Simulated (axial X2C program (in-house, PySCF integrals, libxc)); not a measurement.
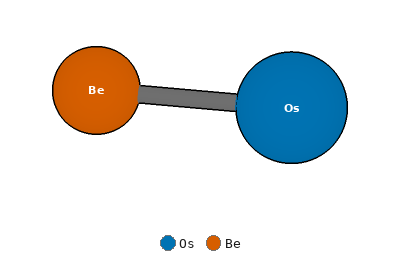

*The molecule at the reference distance of 2.089 Å.*

# Relativistic diatomic calculation, with input and output: OsBe

- system: OsBe, single determinant with M_S = 2 and |Λ| = 1 (not the lowest found).
- method: PBE0, spin-free X2C-1e, Os dyall-cv3z, Be dyall-cv3z (cores contracted) (axial X2C program (in-house, PySCF integrals, libxc))

### Input
```
{"zs": [76, 4], "q": 0, "bas": ["dyall-cv3z", "dyall-cv3z"], "levels": ["PBE0", "HF", "BLYP"], "cc": true, "r0": 2.31, "thr": -2.0, "nmax": 90, "npts": 10, "nst": 2, "ntry": 6}
```

The line is the task of a batch: nuclear charges, charge, bases, the levels to run, a first guess of the distance and further settings. This report covers PBE0 without spin-orbit coupling. The log is that of the reference distance 2.089 Å, started from orbitals converged before.

The run was one of a batch that the task file lists, launched with:
```bash
python <driver script> task.json out
```

### Output
```
spin-free X2C-1e  PBE0
basis functions 232  fitting functions 1130  grid points 5080
iter        total energy     max residual
   1     -17270.135107243     3.93e-06
   2     -17270.135107246     4.72e-06
   3     -17270.135107246     2.06e-06
converged
one-electron -23839.98120090  Coulomb 6840.27665919  exact exchange -85.51536702  xc functional -261.92327517  nuclear repulsion 77.00807665
```

### The points of the curve

```csv
R (Å),E (hartree),"dipole (D; origin at the first atom, positive when the second is positive)",highest filled (eV),lowest empty (eV)
1.964,−17270.128487,−1.07,−5.22,−3.71
2.026,−17270.132953,−0.97,−5.29,−3.55
2.089,−17270.135107,−0.85,−5.36,−3.40
2.162,−17270.135378,−0.70,−5.44,−3.24
2.235,−17270.133810,−0.53,−5.48,−3.10
```

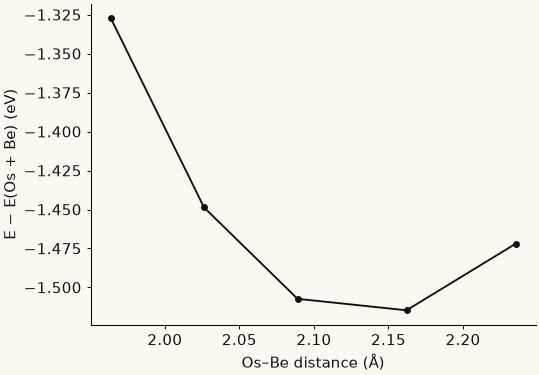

*Energy at 5 bond lengths, for one set of occupations held fixed; the line joins the points.*

A polynomial of degree 3 through 5 points gives rₑ = 2.134 Å, ωₑ = 572.8 cm⁻¹ and Bₑ = 0.4300 cm⁻¹. The minimum lies 1.52 eV below Os + Be, each computed as one determinant at the same level.

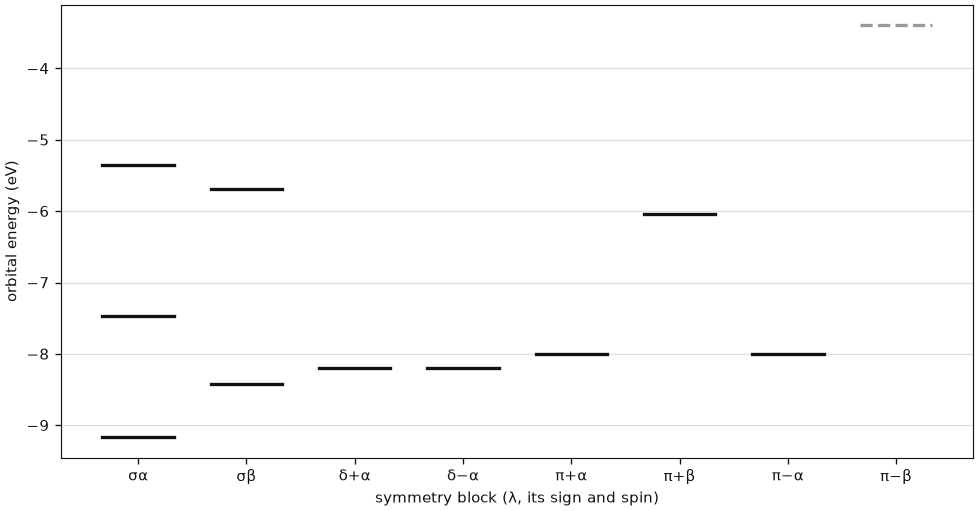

*Orbital energies near the frontier at 2.09 Å, filled (solid) and empty (dashed); a label such as π−α means λ = −1 and α spin.*

The highest filled orbital (σα; 42 % Be p, 24 % Be s) lies at −5.36 eV, the lowest empty one (π−β; 74 % Os d, 21 % Be p) at −3.40 eV.

### Summary

- outcome: converged
- bond length rₑ: 2.134 Å
- ωₑ: 572.8 cm⁻¹
- energy at the minimum: −17270.13552 hartree
- depth below the fragments: 1.52 eV
- largest ⟨S²⟩ along the curve: 6.06
- hardware: 1 thread of Intel Xeon (Granite Rapids), 360 GiB of memory available, shared host
- wall time: 6.2 s
- peak memory: 0.73 GiB

### Notes

Caveats: 5 of the 10 points asked for were kept.
